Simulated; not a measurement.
GdSi: single-point calculation

System: GdSi (4 atoms in the cell).
Method: DFT PBE, scalar-relativistic, plane waves, PAW, no spin polarisation.

The structure was built on a prototype by a generator; it need not be a known phase. It belongs to a series of runs on one base structure; here: no spin polarisation. Figures and captions count atoms from 1; the log counts them from 0 in places.

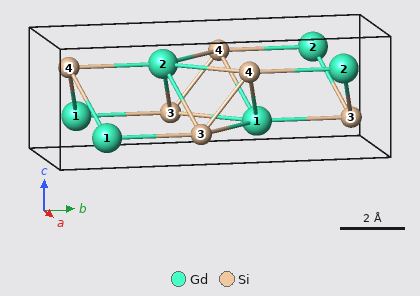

Fig. 1: The structure (ball-and-stick view of the cell 2 times as large as that of the calculation, set on its symmetry axes, seen slightly off an axis; atoms are numbered from 1 in the order of the input). An atom can appear more than once, as a periodic image. Near neighbours in the periodic cell (some may lie outside the picture): Gd has 7 Si at 2.99 to 3.15 Å; Si has 7 Gd at 2.99 to 3.15 Å and 2 Si at 2.49 Å.

Key numbers

- outcome: converged
- space group (tolerance 0.01 Å): Cmcm (63)
- electrons treated: 44
- free energy: −19924.1973 eV
- Fermi energy: 11.862 eV
- gap on the k-point mesh: none (metallic)
- pressure: −0.60 GPa
- largest force (length of the vector): 0.275 eV/Å
- hardware: 2 threads of Arm Neoverse V2, 24 GiB of memory available, shared host
- wall time: 25 s (CPU time 50 s)
- peak memory: 0.62 GiB

The f shell of Gd is treated without spin polarisation, U or localised f states, so volume, moduli and energies can differ much from those of the real material.

Input file
```yaml
crystal:
  lattice:
    - [2.1473749612, -5.3637439077, 0.0]
    - [2.1473749612, 5.3637439077, 0.0]
    - [0.0, 0.0, 3.8759687231]
  atoms:
    - { symbol: Gd, position: [0.8579174827, 0.1420825173, 0.25] }
    - { symbol: Gd, position: [0.1420825173, 0.8579174827, 0.75] }
    - { symbol: Si, position: [0.5729115441, 0.4270884559, 0.25] }
    - { symbol: Si, position: [0.4270884559, 0.5729115441, 0.75] }
basis:
  ecutwfc: 420
  ecutrho_ratio: 4
kpoints:
  mp_grid: { grid: [10, 10, 8] }
hamiltonian:
  xc: pbe
scf:
  occupations: { method: gaussian, width: 0.05 }
output:
  forces: true
  stress: true
  eigenvalues: true
```

Launch command:
```bash
dft run input.yaml --threads 2 --pin off --max-ram 2662MiB --backend cpu --events-out ev --progress --plain --runs-dir out
```

The program's output
```
band count auto-derived: 34 (N_el = 44.0; filled up to band 22; 27 by the electrons, moments and atoms)
Engine: dft, aarch64-unknown-linux-gnu
Pseudopotentials: kind: paw
Pseudopotential: Gd, paw, valence charge 18, recommended cutoff 420 eV (normal), Gd.paw
Pseudopotential: Si, paw, valence charge 4, recommended cutoff 420 eV (normal), Si.paw
Functional definition: PBE
  parameter kappa = 0.804
  parameter beta = 0.06672455060314922
  exchange = pbe_x(kappa = kappa, mu = beta*pi^2/3)
  correlation = pbe_c(beta = beta)
Crystal: 4 atoms, lattice volume = 89.287 Å³
Basis set: ecut = 420 eV, 1747 PW (Γ), exchange–correlation on 80×80×54 points (8 copies of the dense FFT grid, shifted against one another)
Bands: 34, of which v1, the nominal top of the filled ones, is band 22 counted from 1 (21 counted from 0)
Symmetry: 8 space group operations
Space group: Cmcm (ITA 63), of the structure as read, at distance tolerance 4.5e-5 Å
k-points: 155 of 800
Non-local potential: Gd, projectors of the file, l = 0: 3, l = 1: 2, l = 2: 2, l = 3: 3
Non-local potential: Si, projectors of the file, l = 0: 2, l = 1: 2, l = 2: 2
PAW form: soft (Blöchl's): semilocal exchange-correlation on the pseudo side does not see the compensation charge
PAW one-centre angular grid: Gd, 590 points (default); XC on 64 Gauss nodes
PAW one-centre angular grid: Si, 110 points (default); XC on 64 Gauss nodes
Initial density: superposition of atomic densities (neutral atoms: chi_scale 0, normalization atom), corrected by the library's trained network
Initial wavefunctions: pseudopotential atomic-orbital guess
Functional: x = pbe(κ = 0.804, μ = 0.2195149727645171), c = pbe(β = 0.06672455060314922)
SCF iter   1: F=—  HF=-19924.029754 eV  |F-HF|=—  |Δ(HF+E_count)|=         —  Δρ=1.28e-2  dr2=6.75e-2  ethr=1.77e-3  ⟨swp⟩=6.3  Hψ=24551  notcnv=0  defer=4
preconditioner: auto → Kerker (q_TF=auto, 2.425 Å⁻¹)  [metal: Δε(μ)=0.000 eV  Ē_g=8.493 eV  σ=0.050 eV  W_gap=0.00  n_scr=26 (ndim 8)  ℏωp=24.9 eV  f_vac=0.000  D(μ)=99.87/eV (n_scr^D=4300)]
SCF iter   2: F=—  HF=-19924.199583 eV  |F-HF|=—  |Δ(HF+E_count)|=   1.70e-1  Δρ=8.26e-2  dr2=1.76e0  ethr=1.53e-4  ⟨swp⟩=2.0  Hψ=7132  notcnv=0  defer=85
SCF iter   3: F=—  HF=-19924.434193 eV  |F-HF|=—  |Δ(HF+E_count)|=   2.35e-1  Δρ=1.11e-1  dr2=3.18e0  ethr=1.53e-4  ⟨swp⟩=2.1  Hψ=10055  notcnv=0  defer=85
SCF iter   4: F=—  HF=-19924.277104 eV  |F-HF|=—  |Δ(HF+E_count)|=   1.57e-1  Δρ=9.16e-2  dr2=2.18e0  ethr=1.53e-4  ⟨swp⟩=1.8  Hψ=5238  notcnv=0  defer=85
SCF iter   5: F=—  HF=-19924.088669 eV  |F-HF|=—  |Δ(HF+E_count)|=   1.88e-1  Δρ=3.66e-2  dr2=3.47e-1  ethr=1.53e-4  ⟨swp⟩=2.0  Hψ=5659  notcnv=0  defer=85
SCF iter   6: F=—  HF=-19924.065945 eV  |F-HF|=—  |Δ(HF+E_count)|=   2.27e-2  Δρ=1.24e-2  dr2=3.69e-2  ethr=1.53e-4  ⟨swp⟩=1.5  Hψ=5333  notcnv=0  defer=78
SCF iter   7: F=—  HF=-19924.082247 eV  |F-HF|=—  |Δ(HF+E_count)|=   1.63e-2  Δρ=1.40e-2  dr2=4.32e-2  ethr=8.39e-5  ⟨swp⟩=1.0  Hψ=5112  notcnv=0  defer=78
SCF iter   8: F=—  HF=-19924.115917 eV  |F-HF|=—  |Δ(HF+E_count)|=   3.37e-2  Δρ=1.54e-2  dr2=4.96e-2  ethr=8.39e-5  ⟨swp⟩=1.4  Hψ=5165  notcnv=0  defer=78
SCF iter   9: F=—  HF=-19924.125891 eV  |F-HF|=—  |Δ(HF+E_count)|=   9.97e-3  Δρ=1.28e-2  dr2=3.81e-2  ethr=8.39e-5  ⟨swp⟩=1.0  Hψ=5274  notcnv=0  defer=73
SCF iter  10: F=—  HF=-19924.181405 eV  |F-HF|=—  |Δ(HF+E_count)|=   5.55e-2  Δρ=1.13e-2  dr2=3.97e-2  ethr=8.39e-5  ⟨swp⟩=1.2  Hψ=5191  notcnv=0  defer=93
SCF iter  11: F=—  HF=-19924.122037 eV  |F-HF|=—  |Δ(HF+E_count)|=   5.94e-2  Δρ=1.45e-2  dr2=4.51e-2  ethr=8.39e-5  ⟨swp⟩=2.0  Hψ=6337  notcnv=0  defer=127  recentre
SCF iter  12: F=—  HF=-19924.194336 eV  |F-HF|=—  |Δ(HF+E_count)|=   7.23e-2  Δρ=3.68e-3  dr2=2.19e-3  ethr=8.39e-5  ⟨swp⟩=2.0  Hψ=6198  notcnv=0  defer=162
SCF iter  13: F=—  HF=-19924.186460 eV  |F-HF|=—  |Δ(HF+E_count)|=   7.88e-3  Δρ=1.15e-2  dr2=3.11e-2  ethr=4.97e-6  ⟨swp⟩=2.5  Hψ=8810  notcnv=0  defer=184
SCF iter  14: F=—  HF=-19924.191706 eV  |F-HF|=—  |Δ(HF+E_count)|=   5.25e-3  Δρ=4.85e-3  dr2=4.79e-3  ethr=4.97e-6  ⟨swp⟩=1.9  Hψ=7965  notcnv=0  defer=199
SCF iter  15: F=—  HF=-19924.197609 eV  |F-HF|=—  |Δ(HF+E_count)|=   5.90e-3  Δρ=4.73e-3  dr2=5.17e-3  ethr=4.97e-6  ⟨swp⟩=2.5  Hψ=8642  notcnv=0  defer=207
SCF iter  16: F=—  HF=-19924.195494 eV  |F-HF|=—  |Δ(HF+E_count)|=   2.12e-3  Δρ=3.81e-3  dr2=2.66e-3  ethr=4.97e-6  ⟨swp⟩=1.2  Hψ=5315  notcnv=0  defer=220
SCF iter  17: F=—  HF=-19924.196319 eV  |F-HF|=—  |Δ(HF+E_count)|=   8.25e-4  Δρ=1.56e-3  dr2=2.98e-4  ethr=4.97e-6  ⟨swp⟩=1.0  Hψ=5084  notcnv=0  defer=236
SCF iter  18: F=—  HF=-19924.197235 eV  |F-HF|=—  |Δ(HF+E_count)|=   9.16e-4  Δρ=3.02e-4  dr2=2.50e-5  ethr=6.77e-7  ⟨swp⟩=1.0  Hψ=4971  notcnv=0  defer=236
SCF iter  19: F=—  HF=-19924.197241 eV  |F-HF|=—  |Δ(HF+E_count)|=   5.43e-6  Δρ=2.69e-4  dr2=2.26e-5  ethr=5.69e-8  ⟨swp⟩=1.1  Hψ=5012  notcnv=0  defer=238
SCF iter  20: F=—  HF=-19924.197250 eV  |F-HF|=—  |Δ(HF+E_count)|=   9.19e-6  Δρ=1.22e-4  dr2=3.34e-6  ethr=5.15e-8  ⟨swp⟩=1.0  Hψ=4954  notcnv=0  defer=238
SCF iter  21: F=—  HF=-19924.197261 eV  |F-HF|=—  |Δ(HF+E_count)|=   1.09e-5  Δρ=1.67e-4  dr2=6.03e-6  ethr=7.59e-9  ⟨swp⟩=2.9  Hψ=8813  notcnv=0  defer=238
SCF iter  22: F=—  HF=-19924.197261 eV  |F-HF|=—  |Δ(HF+E_count)|=   1.07e-7  Δρ=9.26e-5  dr2=3.08e-6  ethr=7.59e-9  ⟨swp⟩=2.1  Hψ=8374  notcnv=0  defer=238
SCF iter  23: F=—  HF=-19924.197261 eV  |F-HF|=—  |Δ(HF+E_count)|=   3.08e-7  Δρ=3.42e-5  dr2=3.38e-7  ethr=6.99e-9  ⟨swp⟩=1.0  Hψ=4954  notcnv=0  defer=238
SCF iter  24: F=—  HF=-19924.197261 eV  |F-HF|=—  |Δ(HF+E_count)|=   6.37e-7  Δρ=1.05e-4  dr2=3.10e-6  ethr=7.68e-10  ⟨swp⟩=1.8  Hψ=7416  notcnv=0  defer=238  recentre
SCF iter  25: F=—  HF=-19924.197261 eV  |F-HF|=—  |Δ(HF+E_count)|=   4.61e-7  Δρ=2.02e-5  dr2=2.32e-7  ethr=7.68e-10  ⟨swp⟩=1.0  Hψ=4958  notcnv=0  defer=238
SCF iter  26: F=-19924.197261 eV  HF=-19924.197261 eV  |F-HF|=9.52e-8  |Δ(HF+E_count)|=   7.32e-9  Δρ=1.35e-5  dr2=4.82e-8  ethr=2.27e-10  ⟨swp⟩=8.8  Hψ=22587  notcnv=0
SCF 1 converged in 26 iterations: F = -19924.197261 eV  dr2 = 4.82e-8
  greatest PAW one-centre occupation: 0.992 electrons in one spin orbital (limit 2), on the Gd atom at site 1 (counted from 0), in its partial waves of l = 0
```

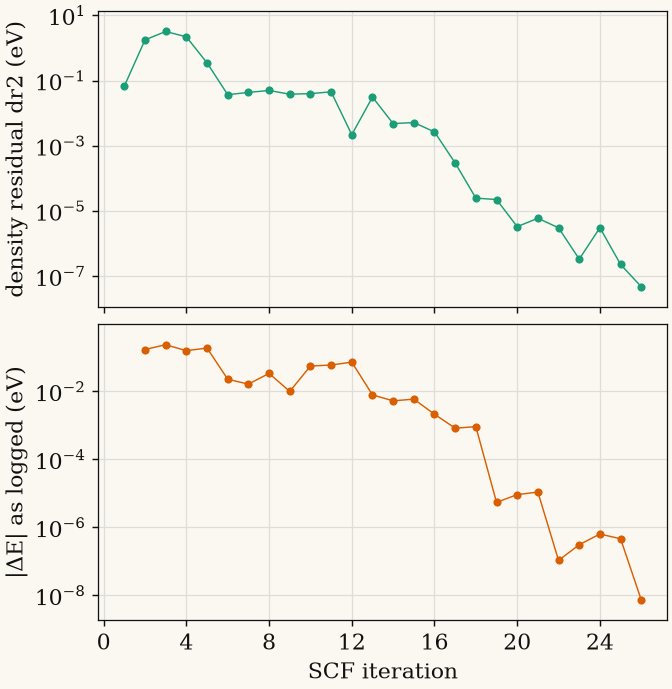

Fig. 2: Convergence of the self-consistent field: density residual dr2 and size of the energy change against the SCF iteration. The residual falls unevenly and jumps up by a factor of two or more 3 times on the way down.

```
SCF converged after 26 iterations
Free energy (F): -19924.197261 eV
Harris-Foulkes:  -19924.197261 eV  (|F-HF|=9.52e-8)
Internal energy: -19924.140855 eV  (E = F + TS)
E sigma→0 (E₀):  -19924.169058 eV
Entropy (-TS):   -0.056406 eV (-14.101 meV/atom)
Fermi energy:    11.862296 eV
--- Per-component energies (eV) ---
  E_band       = 66.598765
  E_kinetic    = 882.867138
  E_local      = -4478.391268  (includes V_loc(G=0)·N_el)
  E_nonlocal   = 664.440411
  E_hartree    = 1908.440368
  E_xc         = -572.893808
  E_vxc        = -594.495720  (∫ρ·V_xc dr)
  E_paw        = -13932.656719  (= ΣΔE_a)
  E_vpaw       = -224.698301  (= ΣTr[D̂ρ^β])
  E_aug_tail   = 0.000014  (compensation charges beyond the density's cutoff)
  E_ewald      = -4395.946991
  E_smearing   = -0.056406  (= −TS)
  E_closure    = 0.000000  (closes the sum)
  Σ components = -19924.197261   (vs F -19924.197261, Δ=0.00e0)
--- Forces (eV/Å), atoms counted from 1 ---
  atom   1  Gd     0.00000000     0.11914556     0.00000000
  atom   2  Gd     0.00000000    -0.11914556     0.00000000
  atom   3  Si     0.00000000     0.27514661     0.00000000
  atom   4  Si     0.00000000    -0.27514661     0.00000000
  max |Σ_I F_I| component: 0.00e0 eV/Å
--- Stress (GPa, compression-positive) ---
        1.467719       0.000000       0.000000
        0.000000      -1.494483       0.000000
        0.000000       0.000000      -1.779672
  P = ⅓ Tr σ = -0.6021 GPa (-6.021 kbar)
--- Band table (eV; the first three rows and the last of 155) ---
  k-point 0: bands = ["-30.0582", "-29.9954", "-8.3851", "-8.1392", "-8.0444", "-8.0175", "-7.8395", "-7.8039", "1.9008", "6.2443", "9.5807", "10.0093", "10.3268", "11.0171", "11.6540", "11.6601", "11.7029", "11.7475", "11.7947", "11.8015", "11.8106", "11.8110", "11.8376", "11.8829", "11.9376", "11.9449", "12.0235", "12.1220", "12.9954", "13.6945", "14.5230", "15.3780", "15.4617", "15.6126"]
  k-point 1: bands = ["-30.0543", "-29.9963", "-8.3612", "-8.1297", "-8.0759", "-8.0170", "-7.8561", "-7.8558", "2.0715", "6.3003", "9.3649", "9.7338", "9.9878", "11.4517", "11.6019", "11.6141", "11.6750", "11.7510", "11.7842", "11.7934", "11.8125", "11.8226", "11.8330", "11.9023", "11.9449", "12.0277", "12.1053", "12.2602", "12.8432", "13.0060", "14.2820", "14.9840", "15.3748", "15.8661"]
  k-point 2: bands = ["-30.0438", "-29.9993", "-8.2944", "-8.1467", "-8.1046", "-8.0181", "-7.9819", "-7.9060", "2.5640", "6.1967", "8.4372", "9.9559", "10.0965", "11.2612", "11.3558", "11.5879", "11.6793", "11.7436", "11.7493", "11.7651", "11.7831", "11.8295", "11.8604", "11.9412", "11.9573", "12.0326", "12.0676", "12.2832", "12.3179", "12.6487", "14.3058", "14.8222", "15.4875", "16.2389"]
  k-point 154: bands = ["-30.0162", "-30.0162", "-8.4117", "-8.4117", "-8.0453", "-8.0453", "-7.8698", "-7.8698", "4.5557", "4.5557", "8.5135", "8.5135", "10.5697", "10.5697", "11.6046", "11.6046", "11.6620", "11.6620", "11.6903", "11.6903", "11.7939", "11.7939", "11.9949", "11.9949", "12.0073", "12.0073", "12.2010", "12.2010", "12.6431", "12.6431", "14.2067", "14.2067", "14.5514", "14.5514"]
```

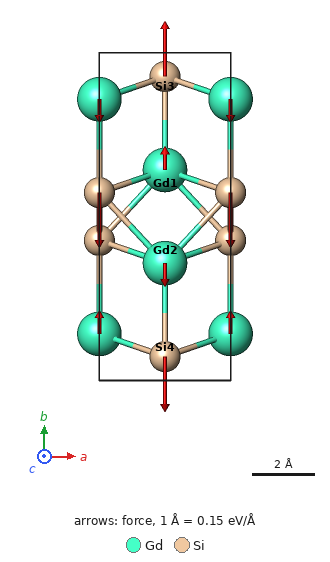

Fig. 3: Forces on the atoms as red arrows (ball-and-stick view of the cell 2 times as large as that of the calculation, set on its symmetry axes, along the c axis; atoms are numbered from 1 in the order of the input). The largest act on Si3, Si4 (0.28 eV/Å); Gd1, Gd2 (0.12 eV/Å). The geometry is not a stationary point of this energy.

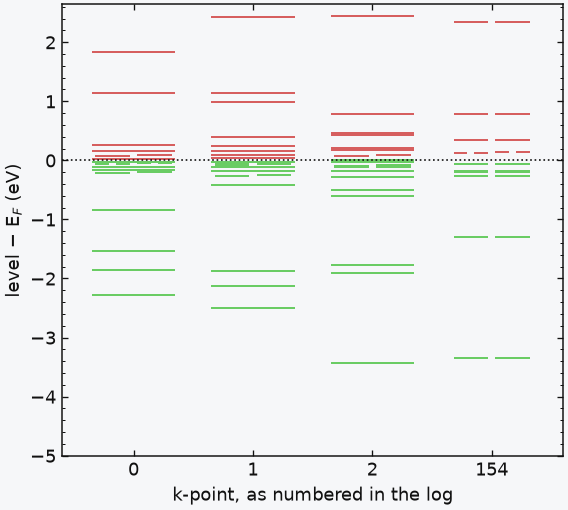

Fig. 4: Kohn–Sham levels near the Fermi level (dotted) at the few k-points that the log prints; levels within 0.02 eV of each other stand side by side. The system is metallic on the full mesh.
